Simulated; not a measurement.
Geometry relaxation of SiH$_{2}$F

SiH$_{2}$F, multiplicity 2, computed with B3LYP/def2-SVP, UKS.

Figures and captions count atoms from 1; the log counts them from 0 in places.

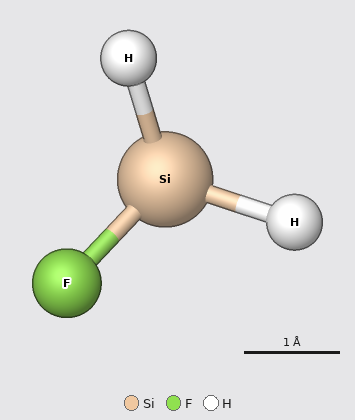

Fig. 1: The structure as given in the input (ball-and-stick view, seen on its broad side). Bond lengths as drawn: F–Si 1.60 Å and H–Si 1.47 to 1.48 Å.

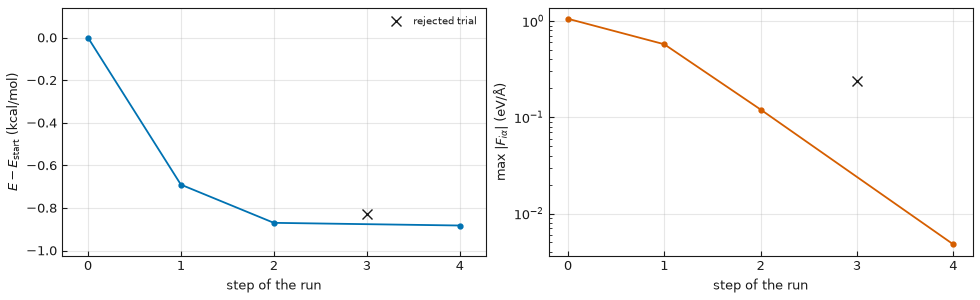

Fig. 2: Progress of the relaxation, step by step (the first geometry is step 0 here and step 1 in the log).

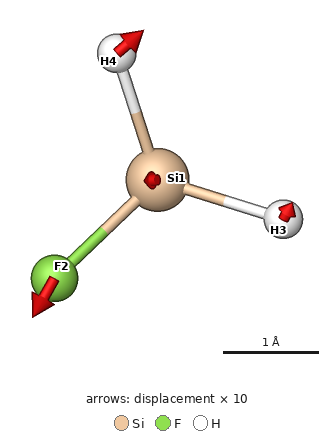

Fig. 3: The starting structure with the displacements as red arrows, magnified 10 times (ball-and-stick view, seen at a tilt). The two geometries are laid on each other by the best rigid fit. The atom that moves furthest after the best rigid fit is F2 (0.048 Å). By element the largest moves are F 0.048 Å, H 0.038 Å, Si 0.019 Å. Among the contacts that change: Si1–F2 1.596 → 1.633 Å, Si1–H3 1.474 → 1.498 Å, Si1–H4 1.482 → 1.498 Å. Among the angles that change: H3–Si1–H4 113.7° → 110.8°, F2–Si1–H4 106.0° → 108.2°. Over 4 geometry steps the energy falls by 0.88 kcal/mol. Largest force component: 1.1 eV/Å at the start, 0.0048 eV/Å at the end. The line search rejected the trial step at point 3 (counted from 0) and went back. (Atoms are counted from 1 in the order of the input.)

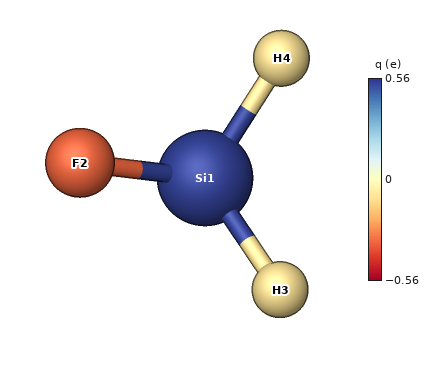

Fig. 4: Mulliken charges, as the colour of each atom (ball-and-stick view, seen at a tilt; atoms are numbered from 1 in the order of the input). By element: Si +0.53, F −0.34 and H −0.09 e.

The input and output of the run follow.

The input:
```yaml
crystal:
  periodic: [false, false, false]
  atoms:
    - {symbol: Si, position_ang: [0.378300, -0.009300, 0.123900]}
    - {symbol: F, position_ang: [0.180800, -0.922800, 1.417800]}
    - {symbol: H, position_ang: [1.595600, -0.458500, -0.575800]}
    - {symbol: H, position_ang: [0.455100, 1.385600, 0.617600]}
basis:
  gaussian: {orbitals: def2-SVP}
magnetization: {spin_polarized: true, initial_magnetization: 1}
hamiltonian: {xc: {name: B3LYP}}
relax: {}
```

Command:
```bash
dft run input.yaml --threads 1 --pin off --max-ram 3480MiB --events-out events.jsonl --progress --plain --runs-dir runs
```

The program's output:
```
The last accepted step is kept in runs//last_step.txt (removed where the run ends without a failure and the disk answers)
Functional definition: B3LYP
  name "B3LYP"
  parameter a0 = 0.2
  parameter ax = 0.72
  parameter ac = 0.81
  exchange = (1 - a0 - ax)*slater_x + ax*b88_x + a0*exact_x
  correlation = (1 - ac)*vwn_rpa_c + ac*lyp_c
419 factors; integrals over basis functions are off by at most 2.9e-4 eV
mean field evaluation 1: about -10621.1970 eV, gradient 2.1e1 eV
mean field evaluation 2: about -10618.7529 eV, gradient 3.6e1 eV
mean field evaluation 4: about -10622.5954 eV, gradient 2.8e-1 eV
mean field evaluation 8: about -10622.5987 eV, gradient 2.2e-2 eV
mean field -10622.59869020 eV, -390.3733016088 hartree, gradient 3.1e-5 eV, S^2 0.751017; 0 other end points of the search recorded, 0 dependent functions left out
the calculation of the forces begins
reference -10622.59887099 eV, -390.3733082529 hartree; 13, 12 occupied and 29, 30 virtual orbitals, 419 factors
relax step   1: F+E_penalty+E_count = -10622.59869020 eV  Δ(F+E_penalty+E_count) = +0.000e0 eV  max|allowed force component| = 1.058e0 eV/Å  Δτ_max = 0.0000 Å  (23 SCF iters, accepted)
these checks for a lower state are left out or cut short: starts, cluster_reference, orbital_swaps, neighbouring_geometries, increment
419 factors; integrals over basis functions are off by at most 3.1e-4 eV
mean field evaluation 16: about -10622.6213 eV, gradient 1.1e0 eV
mean field -10622.62863859 eV, -390.3744021918 hartree, gradient 3.1e-5 eV, S^2 0.751027; 0 other end points of the search recorded, 0 dependent functions left out
the calculation of the forces begins
reference -10622.62881990 eV, -390.3744088551 hartree; 13, 12 occupied and 29, 30 virtual orbitals, 419 factors
relax step   2: F+E_penalty+E_count = -10622.62863859 eV  Δ(F+E_penalty+E_count) = -2.995e-2 eV  max|allowed force component| = 5.750e-1 eV/Å  Δτ_max = 0.0308 Å  (24 SCF iters, accepted)
these checks for a lower state are left out or cut short: starts, cluster_reference, orbital_swaps, neighbouring_geometries, increment
419 factors; integrals over basis functions are off by at most 3.2e-4 eV
mean field -10622.63641789 eV, -390.3746880758 hartree, gradient 3.6e-5 eV, S^2 0.751030; 0 other end points of the search recorded, 0 dependent functions left out
the calculation of the forces begins
reference -10622.63659931 eV, -390.3746947428 hartree; 13, 12 occupied and 29, 30 virtual orbitals, 419 factors
relax step   3: F+E_penalty+E_count = -10622.63641789 eV  Δ(F+E_penalty+E_count) = -7.779e-3 eV  max|allowed force component| = 1.206e-1 eV/Å  Δτ_max = 0.0198 Å  (22 SCF iters, accepted)
these checks for a lower state are left out or cut short: starts, cluster_reference, orbital_swaps, neighbouring_geometries, increment
419 factors; integrals over basis functions are off by at most 3.2e-4 eV
mean field -10622.63462321 eV, -390.3746221228 hartree, gradient 3.6e-5 eV, S^2 0.751052; 0 other end points of the search recorded, 0 dependent functions left out
the calculation of the forces begins
reference -10622.63480315 eV, -390.3746287355 hartree; 13, 12 occupied and 29, 30 virtual orbitals, 419 factors
relax step   4: F+E_penalty+E_count = -10622.63462321 eV  Δ(F+E_penalty+E_count) = +1.795e-3 eV  max|allowed force component| = 2.412e-1 eV/Å  Δτ_max = 0.0214 Å  (24 SCF iters, rejected (line search))
these checks for a lower state are left out or cut short: starts, cluster_reference, orbital_swaps, neighbouring_geometries, increment
419 factors; integrals over basis functions are off by at most 3.2e-4 eV
mean field evaluation 32: about -10622.6366 eV, gradient 2.7e-1 eV
mean field -10622.63696209 eV, -390.3747080748 hartree, gradient 1.8e-5 eV, S^2 0.751036; 0 other end points of the search recorded, 0 dependent functions left out
the calculation of the forces begins
reference -10622.63714305 eV, -390.3747147252 hartree; 13, 12 occupied and 29, 30 virtual orbitals, 419 factors
relax step   5: F+E_penalty+E_count = -10622.63696209 eV  Δ(F+E_penalty+E_count) = -5.442e-4 eV  max|allowed force component| = 4.787e-3 eV/Å  Δτ_max = 0.0071 Å  (23 SCF iters, accepted)
419 factors; integrals over basis functions are off by at most 3.2e-4 eV
mean field -10622.63696209 eV, -390.3747080748 hartree, gradient 1.8e-5 eV, S^2 0.751036; 1 other end points of the search recorded, 0 dependent functions left out
the calculation of the forces begins
reference -10622.63714305 eV, -390.3747147252 hartree; 13, 12 occupied and 29, 30 virtual orbitals, 419 factors
Total energy: -10622.63714305 eV, -390.3747147252 hartree
Atom 0 at     0.360025    -0.010476     0.129040 Å, force     0.004787    -0.000782    -0.001609 eV/Å
Atom 1 at     0.169204    -0.963060     1.441861 Å, force    -0.001666     0.000701     0.001654 eV/Å
Atom 2 at     1.606685    -0.440188    -0.581216 Å, force    -0.003163     0.002763     0.000352 eV/Å
Atom 3 at     0.473886     1.408725     0.593815 Å, force     0.000042    -0.002682    -0.000396 eV/Å
Dipole moment:     0.022478     0.163928    -0.235474 e Å
```

Trajectory as extended XYZ (Å, eV, eV/Å), 5 frames, from step=1 to step=5:
```
4
Properties=species:S:1:pos:R:3:forces:R:3 step=1 energy=-10622.59869
Si    0.3783   -0.0093    0.1239   -0.3080   0.5955  -0.8152
F     0.1808   -0.9228    1.4178   -0.1837  -0.8699   1.0581
H     1.5956   -0.4585   -0.5758    0.3822  -0.0385  -0.1959
H     0.4551    1.3856    0.6176    0.1095   0.3129  -0.0470
4
Properties=species:S:1:pos:R:3:forces:R:3 step=2 energy=-10622.62864
Si    0.3603   -0.0155    0.1309   -0.0044   0.4042  -0.5030
F     0.1734   -0.9493    1.4317   -0.0934  -0.4458   0.5750
H     1.6025   -0.4393   -0.5764    0.0978  -0.0374  -0.0664
H     0.4736    1.3991    0.5973    0.0000   0.0790  -0.0055
4
Properties=species:S:1:pos:R:3:forces:R:3 step=3 energy=-10622.63642
Si    0.3647   -0.0103    0.1343   -0.0294   0.0435  -0.1206
F     0.1668   -0.9652    1.4413    0.0137  -0.0277   0.0698
H     1.6068   -0.4418   -0.5846   -0.0049   0.0128   0.0345
H     0.4715    1.4123    0.5925    0.0206  -0.0286   0.0162
4
Properties=species:S:1:pos:R:3:forces:R:3 step=4 energy=-10622.63462 accepted=F
Si    0.3524   -0.0078    0.1170    0.0699  -0.1102   0.2412
F     0.1765   -0.9570    1.4403   -0.0459   0.0510  -0.1247
H     1.6065   -0.4436   -0.5742   -0.0030   0.0150  -0.0675
H     0.4744    1.4035    0.6004   -0.0210   0.0443  -0.0490
4
Properties=species:S:1:pos:R:3:forces:R:3 step=5 energy=-10622.63696
Si    0.3600   -0.0105    0.1290    0.0048  -0.0008  -0.0016
F     0.1692   -0.9631    1.4419   -0.0017   0.0007   0.0017
H     1.6067   -0.4402   -0.5812   -0.0032   0.0028   0.0004
H     0.4739    1.4087    0.5938    0.0000  -0.0027  -0.0004
```

Results in brief:

```tsv
quantity	value
outcome	converged
total energy	−390.374715 hartree
basis functions	42
largest force	0.005 eV/Å
⟨S²⟩	0.751
SCF solution under orbital rotations	stable
dipole moment	1.38 D
hardware	1 thread of Arm Neoverse V1, 24 GiB of memory available, shared host
wall time	7.5 s
peak memory	0.11 GiB
```
